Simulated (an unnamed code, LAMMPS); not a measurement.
**What do other settings change for liquid W at 5000 K (67 atoms)?**

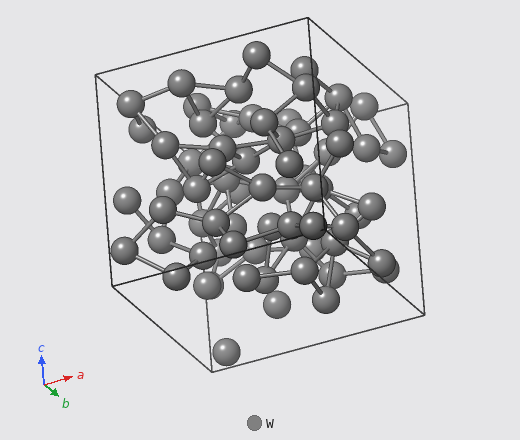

The cell (tungsten grey). Bonds to atoms that aren't drawn are left out. Some periodic images of atoms are drawn too.

Density of this cell: 16.8 g/cm³. The cell holds 67 atoms: 67 W. Its edges and angles: a = 10.683 Å, b = 10.683 Å, c = 10.683 Å, α = 90.0°, β = 90.0°, γ = 90.0°. 67 atoms (67 W) placed at random at 16.9 g/cm³, melted at 5000 K for 10 ps at fixed volume with the EAM W potential (Zhou et al., Acta Mater. 49, 4005 (2001)). Snapshot at the end of a hold of 10 ps at 5000 K and zero pressure.

Geometry: as built.

Reference run: Kohn-Sham DFT, PBE, PAW (set soft_2), plane waves (unnamed code), cutoff 420 eV, k-mesh 2×2×2, cold smearing of 0.15 eV.

- r.m.s. force component: 1.598 eV/Å
- pressure: -1.424 GPa
- spacing of highest filled and lowest empty level: 0.0134 eV
- SCF cycles: 8
- time: 5.3 min on 4 threads of Arm Neoverse V2, shared host

**Question.** The same geometry is run again with each of these changes. How far do the results move, and how long does each run take?
- cutoff 250 eV
- Γ point alone
- cutoff 300 eV

Differences are against the plane-wave reference (Kohn-Sham DFT, PBE, PAW (set soft_2), plane waves), whose r.m.s. force component is 1.60 eV/Å. Energies are set beside the reference only for runs with its functional, potentials and electron count. The program adds a Pulay correction for the finite basis to its stress, so pressure follows the cutoff otherwise than in a code without one. Times are for 4 threads of Arm Neoverse V2, shared host. The reference's time includes grids, which some other runs skip.

```
          run  Δ force, r.m.s. (meV/Å)  share of r.m.s. force (%)  Δ energy (meV/atom)  Δ pressure (GPa)  cycles     time  host memory (GiB)
    reference                        -                          -                    -                 -       8  5.3 min                6.4
cutoff 250 eV                     52.2                       3.27                  500             0.494       8  2.3 min                5.8
Γ point alone                      231                       14.4                 7.30            -0.067       8     25 s                1.9
cutoff 300 eV                     6.97                      0.436                 40.7             0.114       8    3 min                5.0
```

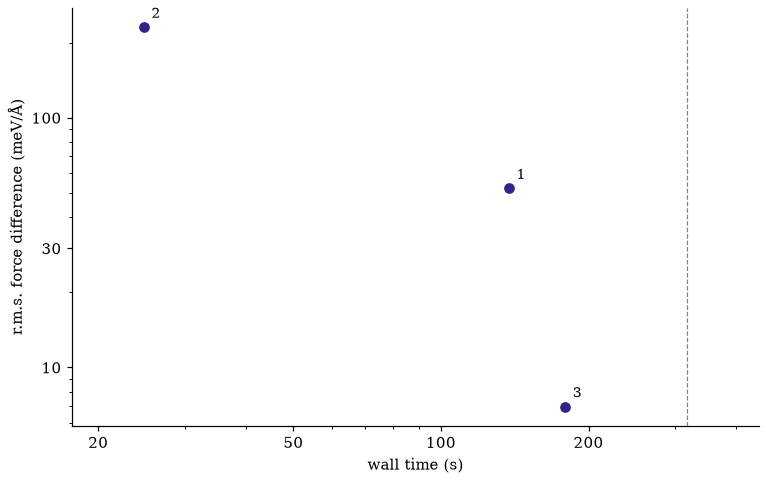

Force difference from the reference against wall time; the dashed line marks the reference's time. Points: 1 cutoff 250 eV; 2 Γ point alone; 3 cutoff 300 eV.

Among numerical settings the force difference runs from 7.0 meV/Å (cutoff 300 eV) to 231 meV/Å (Γ point alone). 

[Logs are printed without paths, hosts, clocks, repeated set-up lines and the standing remarks that a program may print on its own settings, such as how far it seeks lower states.]

[Hosts, paths, dates, database ids (printed as entryN), source tags and the programs' standing remarks are cut or masked in the printed files.]
